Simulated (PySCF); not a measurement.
```xyz
14
charge 0, multiplicity 1
F    -3.1468   -1.0595   -0.3759
B    -2.3987    0.0148   -0.5561
F    -2.9958    1.0834   -1.0543
C    -0.8928    0.0104   -0.2037
C    -0.1013    1.1537   -0.3931
C     1.2545    1.1492   -0.0843
C     1.8288   -0.0181    0.4218
Br    3.6663   -0.0433    0.8330
C     1.0672   -1.1696    0.6264
C    -0.2870   -1.1454    0.3129
H    -0.5557    2.0641   -0.7920
H     1.8674    2.0394   -0.2343
H     1.5353   -2.0713    1.0243
H    -0.8883   -2.0447    0.4689
```

Work out the structure from the coordinates.

It has 14 atoms: 6 carbon, 4 hydrogen, 1 boron, 1 bromine and 2 fluorine (C6H4BBrF2). SMILES: `FB(F)c1ccc(Br)cc1`. Independent rings (smallest set): 1 of 6 members, 1 of them aromatic. Among its groups: C–Br bond. The point group is C2v. All atoms lie on one plane. Coordination: 1 B trigonal planar; 6 C trigonal planar.

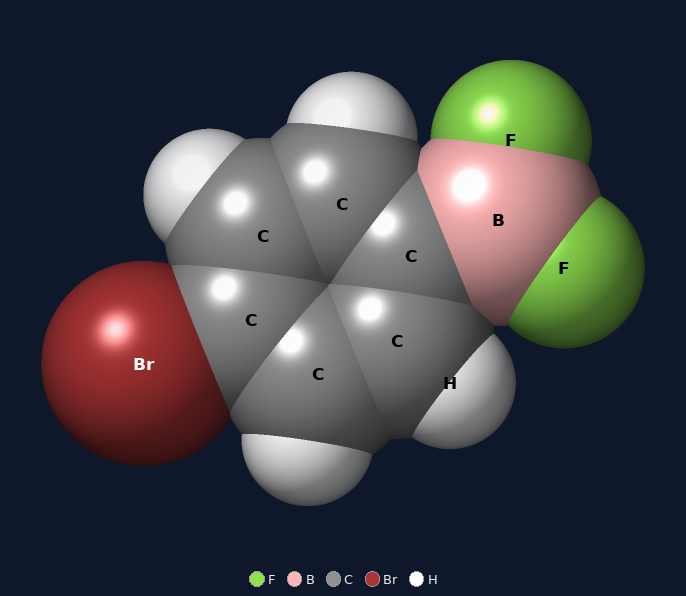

Simulated data, not a measurement (program: PySCF).

Timing: the PBE0/pcSseg-1 NMR shielding run behind this (14 atoms in its input) took 33 s (wall time) on one thread of AMD EPYC 7B13, with a peak memory of 1 GiB. The host was shared with other jobs.
